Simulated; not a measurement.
Run report: H2Se, geometry relaxation

- system: H2Se, SMILES [SeH2]
- method: PBE/def2-SVP, RKS

The geometry comes from this level: PBE0-D4/def2-TZVP. Figures and captions count atoms from 1; the log counts them from 0 in places.

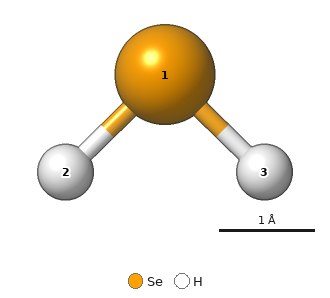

The starting structure (ball-and-stick view, seen on its broad side; atoms are numbered from 1 in the order of the input).

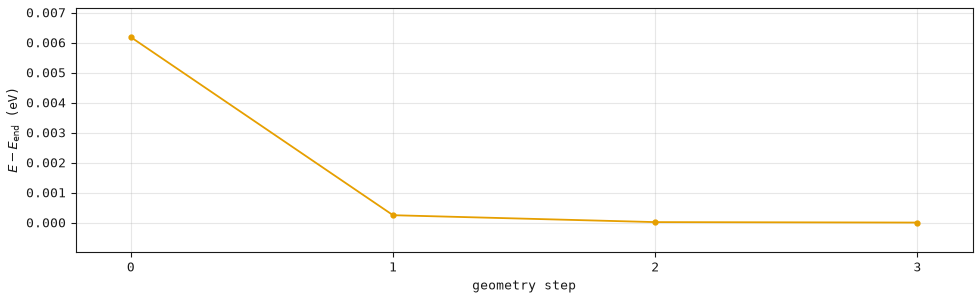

Progress of the relaxation, step by step (the first geometry is step 0 here and step 1 in the log). After 3 geometry steps the energy has fallen by 0.006 eV. Largest force component: 0.44 eV/Å at the start, 0.0005 eV/Å at the end. Se1 moves most after the best rigid fit: 0.012 Å. By element the largest moves are Se 0.012 Å, H 0.009 Å. Among the contacts that change: Se1–H2 1.467 → 1.484 Å. (Atoms are counted from 1 in the order of the input.)

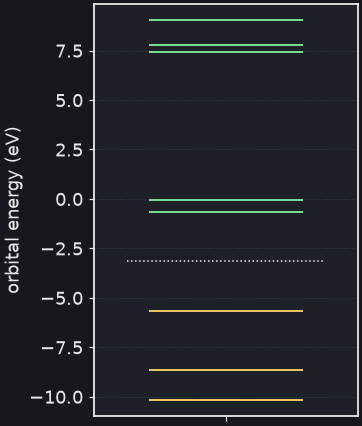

Orbital energies near the frontier; the dotted line parts filled from empty levels, and levels within 0.02 eV of each other stand side by side. Highest filled −5.65 eV, lowest empty −0.65 eV, 5.00 eV apart.

The input and output of the run follow.

The input:
```yaml
crystal:
  periodic: [false, false, false]
  atoms:
    - {symbol: Se, position_ang: [0.560660, -0.274700, 0.280190]}
    - {symbol: H, position_ang: [0.045430, 1.091880, 0.143880]}
    - {symbol: H, position_ang: [-0.606090, -0.817190, -0.424060]}
basis:
  gaussian:
    orbitals: def2-SVP
relax:
  f_tol: 0.002
hamiltonian:
  xc: {name: PBE}
output: {orbitals: {seedname: orbitals}}
```

Run as:
```bash
dft run run.yaml --threads 1 --pin off --max-ram 3480MiB --events-out events.jsonl --progress --plain --runs-dir runs
```

What the program printed:
```
The last accepted step is kept in runs//last_step.txt (removed where the run ends without a failure and the disk answers)
Functional definition: PBE
  name "PBE"
  parameter kappa = 0.804
  parameter beta = 0.06672455060314922
  exchange = pbe_x(kappa = kappa, mu = beta*pi^2/3)
  correlation = pbe_c(beta = beta)
462 factors; their error is unknown
mean field evaluation 1: about -65363.9273 eV, gradient 1.1e1 eV
mean field evaluation 2: about -65364.1022 eV, gradient 5.7e0 eV
mean field evaluation 4: about -65364.1915 eV, gradient 1.7e-1 eV
mean field evaluation 8: about -65364.0954 eV, gradient 1.9e-2 eV
mean field -65364.09544367 eV, -2402.0862021796 hartree, gradient 7.6e-5 eV, S^2 0.000000; 0 other end points of the search recorded, 0 dependent functions left out
the calculation of the forces begins
reference -65364.09546256 eV, -2402.0862028739 hartree; 18, 18 occupied and 24, 24 virtual orbitals, 462 factors
relax step   1: F+E_penalty+E_count = -65364.09544367 eV  Δ(F+E_penalty+E_count) = +0.000e0 eV  max|allowed force component| = 4.392e-1 eV/Å  Δτ_max = 0.0000 Å  (21 SCF iters, accepted)
these checks for a lower state are left out or cut short: starts, cluster_reference, orbital_swaps, neighbouring_geometries, increment
462 factors; their error is unknown
mean field evaluation 16: about -65364.1014 eV, gradient 1.9e-5 eV
mean field -65364.10137845 eV, -2402.0864202787 hartree, gradient 3.4e-5 eV, S^2 0.000000; 0 other end points of the search recorded, 0 dependent functions left out
the calculation of the forces begins
reference -65364.10139729 eV, -2402.0864209712 hartree; 18, 18 occupied and 24, 24 virtual orbitals, 462 factors
relax step   2: F+E_penalty+E_count = -65364.10137845 eV  Δ(F+E_penalty+E_count) = -5.935e-3 eV  max|allowed force component| = 7.031e-2 eV/Å  Δτ_max = 0.0110 Å  (23 SCF iters, accepted)
these checks for a lower state are left out or cut short: starts, cluster_reference, orbital_swaps, neighbouring_geometries, increment
462 factors; their error is unknown
mean field -65364.10160838 eV, -2402.0864287288 hartree, gradient 3.4e-5 eV, S^2 0.000000; 0 other end points of the search recorded, 0 dependent functions left out
the calculation of the forces begins
reference -65364.10162723 eV, -2402.0864294213 hartree; 18, 18 occupied and 24, 24 virtual orbitals, 462 factors
relax step   3: F+E_penalty+E_count = -65364.10160838 eV  Δ(F+E_penalty+E_count) = -2.299e-4 eV  max|allowed force component| = 8.409e-3 eV/Å  Δτ_max = 0.0051 Å  (24 SCF iters, accepted)
these checks for a lower state are left out or cut short: starts, cluster_reference, orbital_swaps, neighbouring_geometries, increment
462 factors; their error is unknown
mean field -65364.10162342 eV, -2402.0864292813 hartree, gradient 2.2e-5 eV, S^2 0.000000; 0 other end points of the search recorded, 0 dependent functions left out
the calculation of the forces begins
reference -65364.10164226 eV, -2402.0864299736 hartree; 18, 18 occupied and 24, 24 virtual orbitals, 462 factors
relax step   4: F+E_penalty+E_count = -65364.10162342 eV  Δ(F+E_penalty+E_count) = -1.503e-5 eV  max|allowed force component| = 5.015e-4 eV/Å  Δτ_max = 0.0015 Å  (16 SCF iters, accepted)
462 factors; their error is unknown
mean field evaluation 32: about -65363.9449 eV, gradient 1.1e1 eV
mean field -65364.10162342 eV, -2402.0864292813 hartree, gradient 2.2e-5 eV, S^2 0.000000; 1 other end points of the search recorded, 0 dependent functions left out
the calculation of the forces begins
reference -65364.10164226 eV, -2402.0864299736 hartree; 18, 18 occupied and 24, 24 virtual orbitals, 462 factors
Total energy: -65364.10164226 eV, -2402.0864299736 hartree
Atom 0 at     0.570231    -0.279387     0.284973 Å, force     0.000501    -0.000246     0.000251 eV/Å
Atom 1 at     0.042667     1.100148     0.143251 Å, force    -0.000283     0.000028    -0.000153 eV/Å
Atom 2 at    -0.612898    -0.820771    -0.428215 Å, force    -0.000218     0.000217    -0.000097 eV/Å
Dipole moment:    -0.149780     0.073385    -0.074852 e Å
```

Trajectory as extended XYZ (Å, eV, eV/Å), 4 frames, from step=1 to step=4:
```
3
Properties=species:S:1:pos:R:3:forces:R:3 step=1 energy=-65364.09544
Se    0.5607   -0.2747    0.2802    0.4392  -0.2152   0.2195
H     0.0454    1.0919    0.1439   -0.1452   0.3255  -0.0449
H    -0.6061   -0.8172   -0.4241   -0.2940  -0.1104  -0.1746
3
Properties=species:S:1:pos:R:3:forces:R:3 step=2 energy=-65364.10138
Se    0.5697   -0.2791    0.2847    0.0703  -0.0344   0.0351
H     0.0418    1.0967    0.1424   -0.0180   0.0674  -0.0026
H    -0.6115   -0.8175   -0.4271   -0.0523  -0.0331  -0.0325
3
Properties=species:S:1:pos:R:3:forces:R:3 step=3 energy=-65364.10161
Se    0.5696   -0.2791    0.2846    0.0040  -0.0019   0.0020
H     0.0434    1.1013    0.1438   -0.0045  -0.0065  -0.0032
H    -0.6130   -0.8222   -0.4284    0.0006   0.0084   0.0012
3
Properties=species:S:1:pos:R:3:forces:R:3 step=4 energy=-65364.10162
Se    0.5702   -0.2794    0.2850    0.0005  -0.0002   0.0003
H     0.0427    1.1001    0.1433   -0.0003   0.0000  -0.0002
H    -0.6129   -0.8208   -0.4282   -0.0002   0.0002  -0.0001
```

Key numbers:

```tsv
quantity	value
outcome	converged
total energy	−2402.086430 hartree
basis functions	42
largest force	0.001 eV/Å
SCF solution under orbital rotations	stable
HOMO	−5.65 eV
LUMO	−0.65 eV
dipole moment	0.88 D
hardware	1 thread of Arm Neoverse V1, 24 GiB of memory available, shared host
wall time	2.4 s
peak memory	0.086 GiB
```
